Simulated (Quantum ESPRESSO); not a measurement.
# Bands of BN along high-symmetry lines

A single layer of BN with a hexagonal cell, flat, a = 2.511 Å in the plane. The plot shows bands calculated in Quantum ESPRESSO with the PBE functional (a plane-wave cutoff of 980 eV). Dots are the computed points. Zero is the top of the valence band.

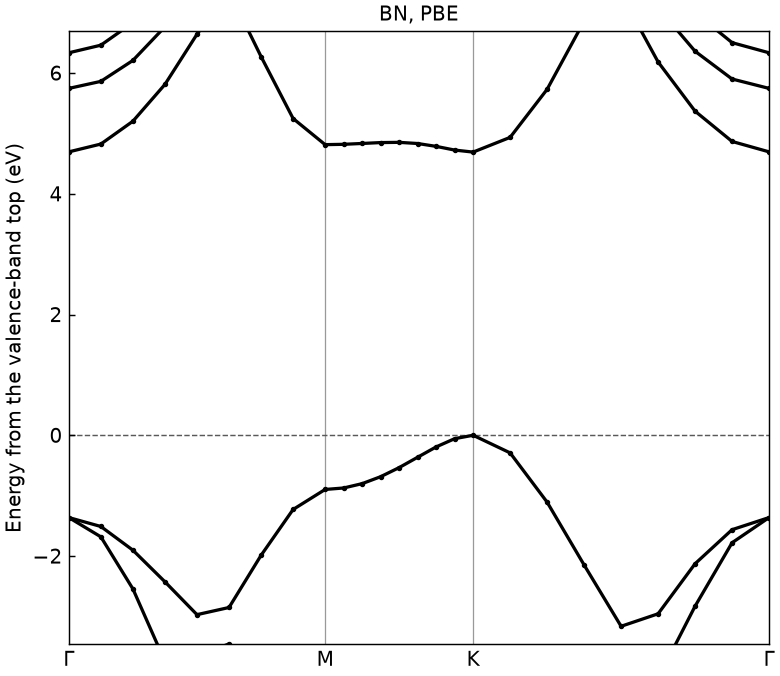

Both band edges lie at K on this path. The smallest gap on the path, 4.69 eV, is a vertical one to within 0.01 eV. PBE as a rule gives too small a gap, so the measured one is probably larger.

```
point  highest filled (eV)  lowest empty (eV)  difference (eV)
    Γ                −1.36               4.69             6.06
    M                −0.90               4.81             5.71
    K                 0.00               4.69             4.69
```

Measured cost of this study's runs, whether or not they are used above (Quantum ESPRESSO's pw.x, PBE, BN, 2 atoms, cutoff 72 Ry), all on 8 MPI ranks of Arm Neoverse V2, shared host:

| run | k-mesh | wall time |
| --- | --- | --- |
| SCF | 15×15×1 | 3.4 s |
| bands at fixed density | – | 2 s |

Each time is that of one step. Some steps read the files of earlier runs, which need not all be listed here.

[This study's Quantum ESPRESSO runs used version 7.5.]
